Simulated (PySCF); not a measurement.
# C4H11BFNS, a complex of two parts: NMR shifts, part 2 of 2

PySCF 2.14.0. Atoms count from 0, parts from 1. The steps go on from the part before.

## (5) Shielding tensors: 1050 fs

What the job is given:

```
{"job": {"kind": "nmr", "xc": "PBE0", "basis": "pcSseg-1", "pop": false}, "charge": 0, "multiplicity": 1, "parts": [{"atoms": "0-12", "charge": 0, "multiplicity": 1}, {"atoms": "13-18", "charge": 0, "multiplicity": 1}]}
B     -0.721121    -0.488049     1.356122
S     -1.042676    -0.582627    -0.702621
C      0.746204    -0.276918    -1.059065
C     -0.901708    -2.410148    -0.624488
F     -0.958818    -2.987919    -1.845978
H     -1.830651    -0.707652     1.778343
H     -0.210395     0.521933     1.528299
H      0.047566    -1.357610     1.442004
H      0.874681    -0.737683    -2.076428
H      0.801861     0.801415    -1.112229
H      1.298717    -0.698737    -0.280181
H      0.013229    -2.639569    -0.163590
H     -1.710058    -2.842426    -0.029934
C     -1.048144     3.683318     0.547425
C      0.029669     3.561677    -0.439843
N      0.690042     3.368799    -1.370360
H     -1.579108     2.819595     0.740079
H     -0.607685     4.205254     1.439754
H     -1.755777     4.307194     0.016249
```

Method: GIAO PBE0/pcSseg-1 NMR shielding, non-relativistic, gas phase.

Standard output:

```text
coarse grid: 16024 points
cycle   1  E = -735.8618560235  dE =  5.769e-01  |g| = 6.657e-01  |ddm| = 3.654e+00
cycle   2  E = -735.6992918779  dE =  1.626e-01  |g| = 1.125e+00  |ddm| = 1.250e+00
cycle   3  E = -735.9538348271  dE = -2.545e-01  |g| = 2.383e-01  |ddm| = 7.928e-01
cycle   4  E = -735.9660685766  dE = -1.223e-02  |g| = 6.827e-02  |ddm| = 1.839e-01
cycle   5  E = -735.9669422676  dE = -8.737e-04  |g| = 1.886e-02  |ddm| = 5.197e-02
cycle   6  E = -735.9670181203  dE = -7.585e-05  |g| = 4.155e-03  |ddm| = 1.686e-02
cycle   7  E = -735.9670222991  dE = -4.179e-06  |g| = 8.115e-04  |ddm| = 5.140e-03
final grid: 149480 points
cycle   8  E = -736.0208582744  dE = -4.846e-05  |g| = 9.603e-03  |ddm| = 3.202e-02
cycle   9  E = -736.0208484968  dE =  9.778e-06  |g| = 1.173e-02  |ddm| = 1.566e-02
cycle  10  E = -736.0208801883  dE = -3.169e-05  |g| = 1.069e-03  |ddm| = 9.183e-03
cycle  11  E = -736.0208804442  dE = -2.559e-07  |g| = 2.565e-04  |ddm| = 1.065e-03
cycle  12  E = -736.0208804496  dE = -5.440e-09  |g| = 1.971e-04  |ddm| = 2.588e-04
cycle  13  E = -736.0208804576  dE = -7.941e-09  |g| = 4.676e-05  |ddm| = 1.338e-04
cycle  14  E = -736.0208804580  dE = -4.520e-10  |g| = 1.009e-05  |ddm| = 3.875e-05
converged SCF energy = -736.0208804580

GIAO shielding tensors (ppm)
atom      isotropic    diamagn.    paramagn.     s11        s22        s33       span
  0 B      115.411     195.883     -80.472     92.080     99.290    154.862     62.782
  1 S      512.029    1061.392    -549.363    382.029    464.041    690.017    307.988
  2 C      150.580     257.626    -107.046    119.868    148.481    183.390     63.522
  3 C       83.488     248.936    -165.448     37.523     81.226    131.715     94.192
  4 F      386.753     469.813     -83.060    309.767    376.508    473.984    164.217
  5 H       29.111      32.574      -3.463     25.918     26.516     34.900      8.983
  6 H       29.878      35.881      -6.003     26.419     29.157     34.057      7.639
  7 H       30.571      35.131      -4.560     27.104     28.645     35.964      8.860
  8 H       27.772      31.510      -3.739     22.303     25.968     35.044     12.741
  9 H       28.170      36.587      -8.418     22.151     25.334     37.024     14.873
 10 H       30.645      35.647      -5.002     27.278     29.425     35.231      7.953
 11 H       27.700      32.882      -5.183     23.052     29.482     30.565      7.513
 12 H       25.997      30.137      -4.141     20.635     27.598     29.757      9.122
 13 C      184.087     245.221     -61.133    170.705    178.895    202.662     31.957
 14 C       59.097     267.656    -208.559    -58.851    -51.463    287.605    346.455
 15 N      -39.853     338.623    -378.476   -228.667   -202.011    311.118    539.785
 16 H       30.662      34.625      -3.963     25.228     29.637     37.120     11.891
 17 H       29.049      24.045       5.004     24.544     26.333     36.270     11.726
 18 H       29.662      23.351       6.310     24.976     27.871     36.138     11.163
```

Wall time 28 s (1 thread of Arm Neoverse V1, shared host); peak memory 0.91 GiB.

In short: δ C14 127.8, C3 103.4, C2 36.3, C13 2.8, H12 5.72, H11 4.02 ppm.

## (6) Shielding tensors: 1275 fs

What the job is given:

```
{"job": {"kind": "nmr", "xc": "PBE0", "basis": "pcSseg-1", "pop": false}, "charge": 0, "multiplicity": 1, "parts": [{"atoms": "0-12", "charge": 0, "multiplicity": 1}, {"atoms": "13-18", "charge": 0, "multiplicity": 1}]}
B     -1.308030    -0.442902     1.130504
S     -0.707202    -0.676610    -0.708137
C      1.133852    -0.379530    -0.910183
C     -0.872389    -2.451349    -0.582561
F     -0.050100    -2.980353    -1.512037
H     -2.419193    -0.810045     1.049257
H     -1.332962     0.704095     1.254916
H     -0.550538    -1.087513     1.814686
H      1.586912    -0.917970    -1.751488
H      1.193951     0.712097    -1.081297
H      1.707274    -0.578770    -0.016810
H     -0.572400    -2.897782     0.372655
H     -1.863271    -2.722042    -0.923015
C     -0.746664     3.702463     0.347845
C      0.083720     3.238503    -0.716038
N      0.816350     2.777926    -1.428458
H     -1.765402     3.403554     0.347310
H     -0.261673     3.419391     1.268933
H     -0.743992     4.787206     0.212520
```

With the program's defaults for keys left out, this is: GIAO PBE0/pcSseg-1 NMR shielding, non-relativistic, gas phase.

Standard output:

```text
coarse grid: 16024 points
cycle   1  E = -735.8652467368  dE =  7.425e-01  |g| = 6.706e-01  |ddm| = 3.667e+00
cycle   2  E = -735.7462407922  dE =  1.190e-01  |g| = 1.042e+00  |ddm| = 1.242e+00
cycle   3  E = -735.9596328373  dE = -2.134e-01  |g| = 2.172e-01  |ddm| = 7.520e-01
cycle   4  E = -735.9698532224  dE = -1.022e-02  |g| = 6.051e-02  |ddm| = 1.700e-01
cycle   5  E = -735.9705167791  dE = -6.636e-04  |g| = 1.869e-02  |ddm| = 4.532e-02
cycle   6  E = -735.9705865371  dE = -6.976e-05  |g| = 3.770e-03  |ddm| = 1.575e-02
cycle   7  E = -735.9705898283  dE = -3.291e-06  |g| = 8.289e-04  |ddm| = 4.461e-03
final grid: 149480 points
cycle   8  E = -736.0253816298  dE = -4.805e-05  |g| = 9.368e-03  |ddm| = 3.202e-02
cycle   9  E = -736.0253757707  dE =  5.859e-06  |g| = 1.096e-02  |ddm| = 1.501e-02
cycle  10  E = -736.0254026535  dE = -2.688e-05  |g| = 1.209e-03  |ddm| = 8.098e-03
cycle  11  E = -736.0254029108  dE = -2.572e-07  |g| = 4.144e-04  |ddm| = 9.984e-04
cycle  12  E = -736.0254029397  dE = -2.894e-08  |g| = 1.797e-04  |ddm| = 3.405e-04
cycle  13  E = -736.0254029462  dE = -6.508e-09  |g| = 4.141e-05  |ddm| = 1.263e-04
cycle  14  E = -736.0254029466  dE = -3.674e-10  |g| = 8.617e-06  |ddm| = 4.358e-05
converged SCF energy = -736.0254029466

GIAO shielding tensors (ppm)
atom      isotropic    diamagn.    paramagn.     s11        s22        s33       span
  0 B      131.781     194.365     -62.584    113.431    126.549    155.364     41.933
  1 S      468.505    1060.295    -591.790    303.229    464.018    638.268    335.038
  2 C      155.458     257.487    -102.029    134.089    142.328    189.957     55.868
  3 C       92.643     246.536    -153.893     52.277     84.874    140.778     88.501
  4 F      393.695     473.583     -79.888    313.959    392.575    474.551    160.592
  5 H       30.374      33.266      -2.891     27.260     27.976     35.886      8.626
  6 H       30.646      35.981      -5.335     26.510     30.399     35.028      8.517
  7 H       29.998      33.012      -3.013     26.566     28.421     35.008      8.441
  8 H       28.866      31.380      -2.514     23.924     26.887     35.788     11.864
  9 H       26.704      34.834      -8.130     19.480     23.618     37.013     17.534
 10 H       29.919      34.500      -4.581     26.356     27.013     36.389     10.033
 11 H       26.208      29.821      -3.613     21.132     27.952     29.539      8.407
 12 H       25.916      29.740      -3.825     21.615     26.042     30.090      8.475
 13 C      189.179     246.874     -57.695    180.921    186.135    200.482     19.561
 14 C       65.563     269.930    -204.367    -45.359    -42.655    284.702    330.061
 15 N      -15.497     340.268    -355.765   -180.379   -178.279    312.167    492.547
 16 H       30.368      30.853      -0.485     25.758     28.718     36.628     10.870
 17 H       29.687      30.835      -1.148     25.440     28.032     35.589     10.150
 18 H       29.928      21.772       8.156     24.440     27.669     37.673     13.233
```

Run time: 28 s. Hardware: 1 thread of Arm Neoverse V1, shared host; peak memory 0.91 GiB.

In short: δ C14 121.4, C3 94.3, C2 31.5, C13 -2.3, H12 5.80, H11 5.51 ppm.

## (7) Shielding tensors: 1500 fs

What the job is given:

```
{"job": {"kind": "nmr", "xc": "PBE0", "basis": "pcSseg-1", "pop": false}, "charge": 0, "multiplicity": 1, "parts": [{"atoms": "0-12", "charge": 0, "multiplicity": 1}, {"atoms": "13-18", "charge": 0, "multiplicity": 1}]}
B     -1.716860    -0.240455     1.063746
S     -0.910209    -0.461600    -0.664458
C      0.822255    -0.162376    -0.270243
C     -0.975974    -2.304468    -0.841802
F     -0.125347    -2.711475    -1.830072
H     -2.512469     0.598279     0.888251
H     -0.907498     0.184897     1.754096
H     -2.128030    -1.315550     1.405298
H      1.368755    -0.295134    -1.229613
H      0.888052     0.860322     0.068643
H      1.289426    -0.923221     0.496889
H     -0.630950    -2.776446     0.163756
H     -1.978405    -2.633706    -1.095843
C     -1.014348     4.313782    -0.725380
C      0.155862     3.436701    -0.860861
N      1.138914     2.868939    -0.875862
H     -0.815035     5.032680    -1.504744
H     -1.946404     3.804570    -1.041004
H     -1.114234     4.815352     0.207398
```

With the program's defaults for keys left out, this is: GIAO PBE0/pcSseg-1 NMR shielding, non-relativistic, gas phase.

Standard output:

```text
coarse grid: 16024 points
cycle   1  E = -735.8506814439  dE =  5.947e-01  |g| = 6.993e-01  |ddm| = 3.640e+00
cycle   2  E = -735.6926886680  dE =  1.580e-01  |g| = 1.142e+00  |ddm| = 1.340e+00
cycle   3  E = -735.9572047011  dE = -2.645e-01  |g| = 2.254e-01  |ddm| = 8.175e-01
cycle   4  E = -735.9681433877  dE = -1.094e-02  |g| = 6.979e-02  |ddm| = 1.825e-01
cycle   5  E = -735.9690515465  dE = -9.082e-04  |g| = 2.103e-02  |ddm| = 5.139e-02
cycle   6  E = -735.9691449471  dE = -9.340e-05  |g| = 4.090e-03  |ddm| = 1.749e-02
cycle   7  E = -735.9691488829  dE = -3.936e-06  |g| = 8.097e-04  |ddm| = 4.771e-03
final grid: 149480 points
cycle   8  E = -736.0242331806  dE = -4.434e-05  |g| = 9.332e-03  |ddm| = 2.940e-02
cycle   9  E = -736.0242271445  dE =  6.036e-06  |g| = 1.103e-02  |ddm| = 1.520e-02
cycle  10  E = -736.0242541051  dE = -2.696e-05  |g| = 1.134e-03  |ddm| = 8.099e-03
cycle  11  E = -736.0242543427  dE = -2.376e-07  |g| = 2.294e-04  |ddm| = 8.483e-04
cycle  12  E = -736.0242543507  dE = -8.004e-09  |g| = 7.646e-05  |ddm| = 2.122e-04
cycle  13  E = -736.0242543521  dE = -1.391e-09  |g| = 1.913e-05  |ddm| = 9.079e-05
cycle  14  E = -736.0242543522  dE = -9.004e-11  |g| = 5.057e-06  |ddm| = 2.209e-05
converged SCF energy = -736.0242543522

GIAO shielding tensors (ppm)
atom      isotropic    diamagn.    paramagn.     s11        s22        s33       span
  0 B      136.354     194.781     -58.427    114.776    129.266    165.021     50.245
  1 S      475.327    1061.091    -585.764    333.659    441.035    651.287    317.628
  2 C      147.947     256.700    -108.753    131.733    141.891    170.215     38.482
  3 C       80.076     248.202    -168.126     36.519     75.185    128.524     92.005
  4 F      377.604     473.638     -96.034    305.466    378.000    449.345    143.880
  5 H       30.474      33.810      -3.336     26.988     28.735     35.700      8.713
  6 H       31.130      34.410      -3.281     27.725     29.827     35.836      8.111
  7 H       30.444      32.434      -1.990     26.643     28.522     36.166      9.523
  8 H       28.446      32.667      -4.221     23.847     25.863     35.628     11.781
  9 H       27.575      35.977      -8.402     21.671     24.342     36.711     15.040
 10 H       27.619      31.138      -3.520     24.186     25.375     33.295      9.108
 11 H       25.421      29.093      -3.673     20.925     26.718     28.619      7.694
 12 H       26.050      29.773      -3.723     21.780     26.718     29.653      7.873
 13 C      185.571     245.451     -59.881    172.831    183.075    200.807     27.976
 14 C       64.125     265.470    -201.345    -48.378    -42.840    283.593    331.971
 15 N      -27.387     340.114    -367.502   -206.998   -187.511    312.347    519.345
 16 H       29.985      21.901       8.084     24.796     28.138     37.022     12.225
 17 H       29.347      30.178      -0.831     24.392     28.145     35.503     11.111
 18 H       30.100      27.023       3.077     25.791     27.456     37.052     11.262
```

Run time: 28 s. Hardware: 1 thread of Arm Neoverse V1, shared host; peak memory 0.94 GiB.

In short: δ C14 122.8, C3 106.8, C2 39.0, C13 1.4, H11 6.30, H12 5.67 ppm.

## (8) Side by side: NMR shifts

Shifts (ppm) of some atoms, chosen among heavy atoms and hydrogens apart, with basis size and wall time:

```csv
frame,C2,H8,H10,B0,S1,F4,N15,functions,time
375 fs,37.9,3.86,2.35,-24.1,69,-215.4,303.3,198,39 s
600 fs,26.3,1.19,1.30,-31.8,66,-232.6,295.2,198,28 s
825 fs,30.5,3.15,2.97,-26.8,38,-218.9,298.8,198,28 s
1050 fs,36.3,3.95,1.07,-15.3,-8,-215.8,307.6,198,28 s
1275 fs,31.5,2.85,1.80,-31.7,35,-222.7,283.2,198,28 s
1500 fs,39.0,3.27,4.10,-36.3,28,-206.7,295.1,198,28 s
```

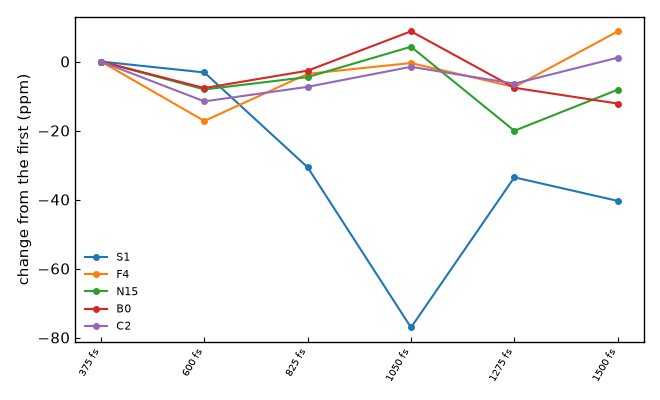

How five of the tabulated atoms move from run to run.

## (9) What came out

This closing draws on all 2 parts.

| quantity | value |
| --- | --- |
| 13C shifts against TMS (PBE0/pcSseg-1, 375 fs) | 130.0, 103.2, 37.9, 0.7 ppm |
| 1H shifts against TMS (PBE0/pcSseg-1, 375 fs) | 6.66, 6.25, 3.86, 3.15, 3.08, 2.74, 2.53, 2.51, 2.35, 1.96, 1.61 ppm |
| 11B shifts against BF3·OEt2 (PBE0/pcSseg-1, 375 fs) | -24.1 ppm |
| 33S shifts against CS2 (PBE0/pcSseg-1, 375 fs) | 69 ppm |
| 19F shifts against CFCl3 (PBE0/pcSseg-1, 375 fs) | -215.4 ppm |
| 15N shifts against NH3 (PBE0/pcSseg-1, 375 fs) | 303.3 ppm |
| range of the shift of S1 | -8 to 69 ppm |

**Reading.** Shifts at one fixed geometry are not the observed spectrum, which averages over the motion. In the first frame run (375 fs): The widest tensor belongs to N15: span 507 ppm, with a paramagnetic part of -378 ppm. Across the 6 runs the shift of S1 moves most, between -8 (1050 fs) and 69 ppm (375 fs).
